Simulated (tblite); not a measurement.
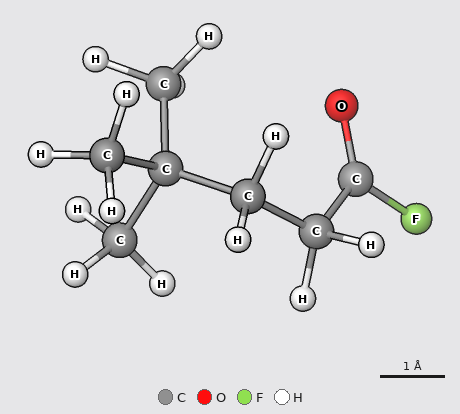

This is the input geometry for a relaxation of C7H13FO. Style: ball-and-stick. Shown at a tilt.

Theory: GFN2-xTB geometry optimisation, gas phase in tblite 0.8.0.

```xyz
22

C    -1.2176   -0.9212    0.8519
C    -0.6015   -0.0293   -0.2181
C    -1.7914    0.8932   -0.5956
C    -0.2740   -0.7206   -1.4974
C     0.4065    0.9038    0.3286
C     1.5893    0.4249    1.0429
C     2.5715   -0.4287    0.3603
O     2.5829   -0.7743   -0.7887
F     3.6176   -0.9085    1.1293
H    -2.1421   -0.4407    1.2633
H    -0.5195   -1.2283    1.6304
H    -1.5609   -1.8474    0.3420
H    -2.6563    0.1999   -0.7073
H    -2.0189    1.5858    0.2357
H    -1.5063    1.3908   -1.5347
H     0.1562   -1.7300   -1.3966
H    -1.2878   -0.8502   -2.0120
H     0.3844   -0.1432   -2.1742
H    -0.0766    1.7385    0.9317
H     0.8035    1.4826   -0.5780
H     2.1729    1.3857    1.3071
H     1.3577    0.0365    2.0787
```

Where does the relaxation end?

The atom that moves furthest after the best rigid fit is O8 (1.19 Å). Largest moves by element: O 1.19 Å, F 0.92 Å, H 0.88 Å, C 0.46 Å. Near-neighbour distances that change, for instance: C5–C6 1.462 → 1.531 Å, C2–C5 1.478 → 1.540 Å, C6–H21 1.155 → 1.095 Å, C4–H17 1.144 → 1.088 Å. Among the angles between lasting bonds that change: C5–C6–C7 120.3° → 112.3°, H21–C6–H22 100.4° → 107.5°, C1–C2–C3 102.1° → 108.8°. Among other motions, groups turn about C1–C2 by about 40°, C6–C7 by about 25°, C2–C4 by about 20°. Over 122 geometry steps the energy falls by 112.6 kJ/mol.

History of the run:

```json
{"step": "0", "E − E(0), kJ/mol": "0.00"}
{"step": "1", "E − E(0), kJ/mol": "-42.69"}
{"step": "2", "E − E(0), kJ/mol": "-47.47"}
{"step": "3", "E − E(0), kJ/mol": "-57.59"}
{"step": "4", "E − E(0), kJ/mol": "-63.54"}
{"step": "5", "E − E(0), kJ/mol": "-69.93"}
{"step": "6", "E − E(0), kJ/mol": "-74.48"}
{"step": "7", "E − E(0), kJ/mol": "-76.86"}
{"step": "8", "E − E(0), kJ/mol": "-78.92"}
{"step": "9", "E − E(0), kJ/mol": "-80.53"}
{"step": "10", "E − E(0), kJ/mol": "-81.86"}
{"step": "16", "E − E(0), kJ/mol": "-89.11"}
{"step": "22", "E − E(0), kJ/mol": "-92.49"}
{"step": "28", "E − E(0), kJ/mol": "-98.14"}
{"step": "34", "E − E(0), kJ/mol": "-102.57"}
{"step": "39", "E − E(0), kJ/mol": "-105.96"}
{"step": "45", "E − E(0), kJ/mol": "-107.19"}
{"step": "51", "E − E(0), kJ/mol": "-108.10"}
{"step": "57", "E − E(0), kJ/mol": "-108.40"}
{"step": "63", "E − E(0), kJ/mol": "-108.88"}
{"step": "69", "E − E(0), kJ/mol": "-109.20"}
{"step": "75", "E − E(0), kJ/mol": "-109.84"}
{"step": "81", "E − E(0), kJ/mol": "-110.50"}
{"step": "87", "E − E(0), kJ/mol": "-111.04"}
{"step": "93", "E − E(0), kJ/mol": "-111.72"}
{"step": "98", "E − E(0), kJ/mol": "-112.09"}
{"step": "104", "E − E(0), kJ/mol": "-112.36"}
{"step": "110", "E − E(0), kJ/mol": "-112.48"}
{"step": "116", "E − E(0), kJ/mol": "-112.54"}
{"step": "122", "E − E(0), kJ/mol": "-112.55"}
```

Final geometry:

```xyz
22

C    -1.3614   -0.7781    0.9664
C    -0.7100    0.0305   -0.1591
C    -1.7843    0.8887   -0.8360
C    -0.1090   -0.9219   -1.1933
C     0.3597    0.9864    0.4021
C     1.5794    0.3011    1.0249
C     2.5650   -0.1417   -0.0018
O     2.8780    0.3504   -1.0263
F     3.2048   -1.2884    0.4010
H    -1.7550   -0.1186    1.7368
H    -0.6554   -1.4652    1.4259
H    -2.1851   -1.3683    0.5717
H    -2.5800    0.2612   -1.2304
H    -2.2207    1.5881   -0.1262
H    -1.3575    1.4567   -1.6592
H     0.6229   -1.5887   -0.7420
H    -0.8911   -1.5375   -1.6322
H     0.3787   -0.3666   -1.9910
H    -0.1088    1.6179    1.1592
H     0.7113    1.6349   -0.4027
H     2.1093    1.0210    1.6573
H     1.2987   -0.5427    1.6543
```

After the run, drawn alike:

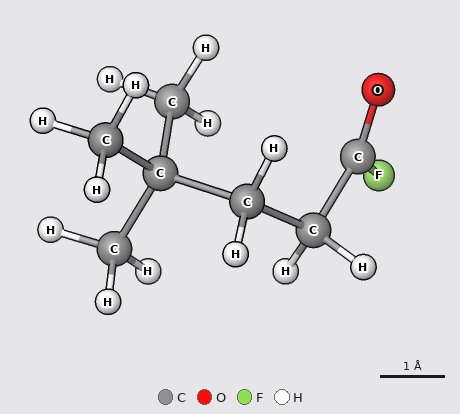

Run time: the GFN2-xTB geometry optimisation behind this (22 atoms in its input) needed 1 s on one thread of Arm Neoverse V1, with a peak memory of 0.18 GiB. The host was shared, so the time is rough.
